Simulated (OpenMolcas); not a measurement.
## Re⁴⁺ complex: multiconfigurational calculation

System: Re⁴⁺ with 6 ligands (Cl; octahedron, 2.569 Å), embedded in Cs2ZrCl6 by model potentials and point charges, whose field is part of the energies.
Method: state-averaged SS-CASPT2, IPEA shift 0.25, imaginary shift 0.1 hartree, closed shells 5s 5p of the metal and the valence shells of the ligands correlated, active space 3 electrons in the shell 5d, basis ANO-RCC-VDZP on the metal and ANO-RCC-VDZP on the ligands, DKH2 scalar Hamiltonian, spin-orbit coupling by RASSI with atomic mean-field integrals (OpenMolcas).

### The input
```
&GATEWAY
Basis set
Re.ANO-RCC-VDZP.
Re1 0.0 0.0 0.0 Angstrom
End of basis
Basis set
Cl.ANO-RCC-VDZP.
L1 2.569000 0.000000 0.000000 Angstrom
L2 0.000000 2.569000 0.000000 Angstrom
L3 0.000000 0.000000 2.569000 Angstrom
End of basis
Basis set
Cs.EMB-AIMP.Seijo.0s.0s.ECP.Cs2ZrCl6.
PseudoCharge
* 4 symmetry-unique lattice sites within 7.6 angstrom
End of basis
Basis set
Cl.EMB-AIMP.Seijo.0s.0s.ECP.Cs2ZrCl6.
PseudoCharge
* 12 symmetry-unique lattice sites within 7.6 angstrom
End of basis
Basis set
Zr.EMB-AIMP.Seijo.0s.0s.ECP.Cs2ZrCl6.
PseudoCharge
* 6 symmetry-unique lattice sites within 7.6 angstrom
End of basis
Symmetry
XYZ
AngMom=0.0 0.0 0.0
AMFI
RICD
XField
1385 Angstrom 0
* Evjen-weighted lattice charges
&SEWARD
&RASSCF
FileOrb=start.orb
Symmetry=1
Spin=4
nActEl=3 0 0
Inactive=42 46
Ras2=5 0
CIRoot=10 10 1
SDav=10
CIMx=300
Iter=150 100
PrWF=0.3
OrbListing=Nothing
MaxOrb=0
LevShft=1.0
>>> COPY $Project.JobIph JOB001
&RASSCF
FileOrb=start.orb
Symmetry=1
Spin=2
nActEl=3 0 0
Inactive=42 46
Ras2=5 0
CIRoot=40 40 1
SDav=40
CIMx=300
Iter=150 100
PrWF=0.3
OrbListing=Nothing
MaxOrb=0
LevShft=1.0
>>> COPY $Project.JobIph JOB002
&RASSI
NrOfJobIphs=2 10 40
1 2 3 4 5 6 7 8 9 10
1 2 3 4 5 6 7 8 9 10 11 12 13 14 15 16 17 18 19 20 21 22 23 24 25 26 27
28 29 30 31 32 33 34 35 36 37 38 39 40
IphNames
JOB001
JOB002
EJob
SpinOrbit
DIPRint=1.0
SOCoupling=1000.0
Subsets=2
Property=9
'ANGMOM' 1 'ANGMOM' 2 'ANGMOM' 3 'MLTPL  1' 1 'MLTPL  1' 2 'MLTPL  1' 3
'AMFI' 1 'AMFI' 2 'AMFI' 3
SOProperty=3
'ANGMOM' 1 'ANGMOM' 2 'ANGMOM' 3
>>> COPY JOB001 $Project.JobIph
&CASPT2
Multistate=10 1 2 3 4 5 6 7 8 9 10
NoMult
Frozen=29 31
IPEA=0.25
Imaginary=0.1
MaxIter=60
WThr=0.0 0.3 0.05
PrWF=0.5
NoMix
>>> COPY JOB002 $Project.JobIph
&CASPT2
Multistate=40 1 2 3 4 5 6 7 8 9 10 11 12 13 14 15 16 17 18 19 20 21 22
23 24 25 26 27 28 29 30 31 32 33 34 35 36 37 38 39 40
NoMult
Frozen=29 31
IPEA=0.25
Imaginary=0.1
MaxIter=60
WThr=0.0 0.3 0.05
PrWF=0.5
NoMix
```

The file start.orb holds starting orbitals from an earlier step. A driver script formed the levels outside the program, from RASSI's spin-orbit matrix and the CASPT2 energies (for multi-state variants, the effective Hamiltonian), averaged over the components of each term or state. The log and the time are those of the CASPT2 step.

Hardware: 1 thread of Arm Neoverse V2, 24 GiB of memory available, shared host.

Run as:
```bash
OMP_NUM_THREADS=1 MOLCAS_MEM=2457 MOLCAS_PROJECT=a pymolcas a.inp > a.log  # once for each step of the input, in one work folder
```

### Output (extracts)
```
--- CASPT2 ---
Orbital specifications:
      -----------------------

      Symmetry species                           1   2
                                                ag  au
      Frozen orbitals                           29  31
      Inactive orbitals                         13  15
      Active orbitals                            5   0
      Secondary orbitals                        43  40
      Deleted orbitals                           0   0
      Number of basis functions                 90  86
Type of calculation                        SS-CASPT2
      Fock operator                              state-specific
      IPEA shift                                 0.25
      Real shift                                 0.00
      Imaginary shift                            0.10
      The input orbitals will be transformed to quasi-canonical
Reference energy:      -19442.4407533307
      E2 (Non-variational):      -1.2512739674
      Shift correction:          -0.0026761381
      E2 (Variational):          -1.2539501055
      Total energy:          -19443.6947034362
      Residual norm:              0.0000001503
      Reference weight:           0.65839
      Contributions to the CASPT2 correlation energy
      Active & Virtual Only:         -0.0086227134
      One Inactive Excited:          -0.1420130562
      Two Inactive Excited:          -1.1006381978
Reference energy:      -19442.3384408990
      E2 (Non-variational):      -1.2391864443
      Shift correction:          -0.0026393318
      E2 (Variational):          -1.2418257761
      Total energy:          -19443.5802666751
      Residual norm:              0.0000001149
      Reference weight:           0.66048
      Contributions to the CASPT2 correlation energy
      Active & Virtual Only:         -0.0078833225
      One Inactive Excited:          -0.1455647652
      Two Inactive Excited:          -1.0857383567
::    CASPT2 Root  1     Total energy: -19443.69470344
::    CASPT2 Root  2     Total energy: -19443.58026668
::    CASPT2 Root  3     Total energy: -19443.58024807
::    CASPT2 Root  4     Total energy: -19443.58031414
::    CASPT2 Root  5     Total energy: -19443.55763865
::    CASPT2 Root  6     Total energy: -19443.55763531
::    CASPT2 Root  7     Total energy: -19443.55759343
::    CASPT2 Root  8     Total energy: -19443.45815828
::    CASPT2 Root  9     Total energy: -19443.45808117
::    CASPT2 Root 10     Total energy: -19443.45807635
--- CASPT2 ---
Orbital specifications:
      -----------------------

      Symmetry species                           1   2
                                                ag  au
      Frozen orbitals                           29  31
      Inactive orbitals                         13  15
      Active orbitals                            5   0
      Secondary orbitals                        43  40
      Deleted orbitals                           0   0
      Number of basis functions                 90  86
Type of calculation                        SS-CASPT2
      Fock operator                              state-specific
      IPEA shift                                 0.25
      Real shift                                 0.00
      Imaginary shift                            0.10
      The input orbitals will be transformed to quasi-canonical
Reference energy:      -19442.3814629421
      E2 (Non-variational):      -1.2645604478
      Shift correction:          -0.0027684207
      E2 (Variational):          -1.2673288685
      Total energy:          -19443.6487918106
      Residual norm:              0.0000001200
      Reference weight:           0.65436
      Contributions to the CASPT2 correlation energy
      Active & Virtual Only:         -0.0120330727
      One Inactive Excited:          -0.1446918301
      Two Inactive Excited:          -1.1078355450
Reference energy:      -19442.3814629421
      E2 (Non-variational):      -1.2647650671
      Shift correction:          -0.0027635698
      E2 (Variational):          -1.2675286369
      Total energy:          -19443.6489915790
      Residual norm:              0.0000001284
      Reference weight:           0.65436
      Contributions to the CASPT2 correlation energy
      Active & Virtual Only:         -0.0120087617
      One Inactive Excited:          -0.1449205946
      Two Inactive Excited:          -1.1078357108
::    CASPT2 Root  1     Total energy: -19443.64879181
::    CASPT2 Root  2     Total energy: -19443.64899158
::    CASPT2 Root  3     Total energy: -19443.64809519
::    CASPT2 Root  4     Total energy: -19443.64848585
::    CASPT2 Root  5     Total energy: -19443.64813379
::    CASPT2 Root  6     Total energy: -19443.62001301
::    CASPT2 Root  7     Total energy: -19443.61962765
::    CASPT2 Root  8     Total energy: -19443.62000781
::    CASPT2 Root  9     Total energy: -19443.55023309
::    CASPT2 Root 10     Total energy: -19443.54815873
::    CASPT2 Root 11     Total energy: -19443.54818244
::    CASPT2 Root 12     Total energy: -19443.54781408
::    CASPT2 Root 13     Total energy: -19443.54254145
::    CASPT2 Root 14     Total energy: -19443.54169834
::    CASPT2 Root 15     Total energy: -19443.54257934
::    CASPT2 Root 16     Total energy: -19443.53672635
::    CASPT2 Root 17     Total energy: -19443.53682795
::    CASPT2 Root 18     Total energy: -19443.53217690
::    CASPT2 Root 19     Total energy: -19443.53225860
::    CASPT2 Root 20     Total energy: -19443.53216592
::    CASPT2 Root 21     Total energy: -19443.51552661
::    CASPT2 Root 22     Total energy: -19443.51606079
::    CASPT2 Root 23     Total energy: -19443.51606005
::    CASPT2 Root 24     Total energy: -19443.50927707
::    CASPT2 Root 25     Total energy: -19443.47207335
::    CASPT2 Root 26     Total energy: -19443.47202782
::    CASPT2 Root 27     Total energy: -19443.43582461
::    CASPT2 Root 28     Total energy: -19443.43526709
::    CASPT2 Root 29     Total energy: -19443.43583906
::    CASPT2 Root 30     Total energy: -19443.43502823
```

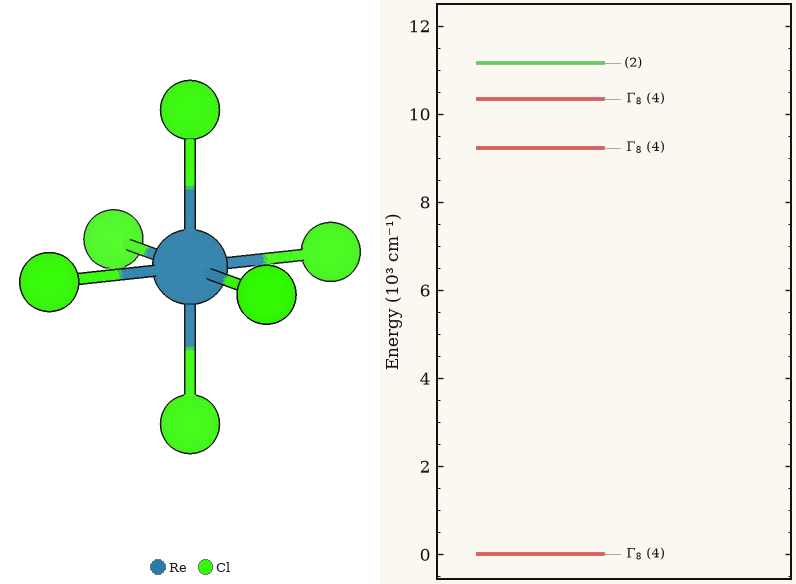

Re⁴⁺ (5d³) as a dopant in Cs₂ZrCl₆, a cluster with its 6 nearest Cl⁻ at 2.569 Å (octahedron) embedded in model potentials and point charges; the geometry was set, not optimised, and its levels. Labels give the representation in O, Td, D4 or D3 as the site allows (double group for half-integer spin) where it could be assigned and, in brackets, the degeneracy; spin-free states, where drawn, share the zero of the spin-orbit levels. The ground level is Γ₈, 4-fold degenerate, 94 % from states of spin multiplicity 4. The next level lies at 9,230 cm⁻¹ (Γ₈).

### Summary

```
                                 quantity                 value
                                  outcome             converged
      energy of the lowest spin-free term  −19443.69470 hartree
    energy of the lowest spin-orbit level  −19443.70222 hartree
                CASPT2 correlation energy       −1.2540 hartree
largest spread among components of a term            193.4 cm⁻¹
                  lowest reference weight                 0.648
                                wall time               3.1 min
                              peak memory               0.6 GiB
```

### Remarks

The components of ² (unassigned), which symmetry makes degenerate, are split by 193 cm⁻¹ in CASPT2, and those of 7 more by over 50 cm⁻¹. This is an artefact; the levels of such states rest on averages and are uncertain by about as much. Caveats: covalent bonds, ligand orbitals missing from the active space; the geometry is set by hand, with no relaxation.
